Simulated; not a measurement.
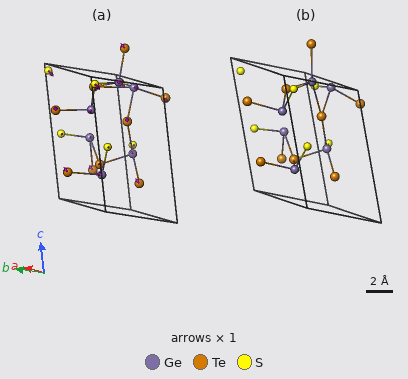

The structure of crystalline Ge₃Te₂S (a generated structure, set up in P1) (coarse preliminary run) before (left) and after (right) a relaxation, at one scale. The purple arrows give the displacements (the part carried along by the change of the cell is left out), at their true length.

A ball-and-stick model of the cell of the calculation, seen from a free direction.

Level of theory: DFT PBE, scalar-relativistic, plane waves, PAW. Set-up: plane-wave cutoff 420 eV; k-point mesh 4 × 4 × 2; occupations gaussian; smearing width 0.1 eV; no spin polarisation; cell and atoms relaxed; force threshold 0.04 eV/Å; at most 70 steps.

### What changed between the two?

Over 7 accepted moves (8 points after the start) the energy falls by 39.2 meV per atom. The largest force component goes from 0.31 to 0.018 eV/Å. The pressure goes from 0.35 to 0.09 GPa. At 1 point the geometry stayed and the basis and grid were re-selected for the new cell (energy shift of 1.2 meV per atom at most each time). An S atom moves most relative to the cell: 0.64 Å along [−1 −2 −2]. Largest moves by element: S 0.64 Å, Te 0.53 Å, Ge 0.49 Å. The volume changes by +3.1 %, with a 6.018 → 6.656 Å (+10.6 %), b 6.068 → 6.202 Å (+2.2 %), c 10.736 → 10.621 Å (−1.1 %), α 74.2° → 68.7°, β 79.9° → 73.5°, γ 70.6° → 64.8°. Near-neighbour distances that change, for instance: Ge–Te 3.841 → 3.109 Å, Ge–Te 3.313 → 3.651 Å, Ge–Te 3.146 → 2.817 Å, Ge–Te 2.814 → 3.018 Å. New bonds form: Ge–Te (3.84 → 3.11 Å). Among the angles between lasting bonds that change: Ge–Te–Ge 97.9° → 78.1°, Ge–Te–Ge 133.3° → 114.5°, Ge–S–Ge 86.6° → 102.8°. The space group stays P1 (No. 1). The run took 8.6 min on 1 thread of Intel(R) Xeon(R) Processor @ 2.70GHz, on a shared host, peak memory 0.89 GiB.
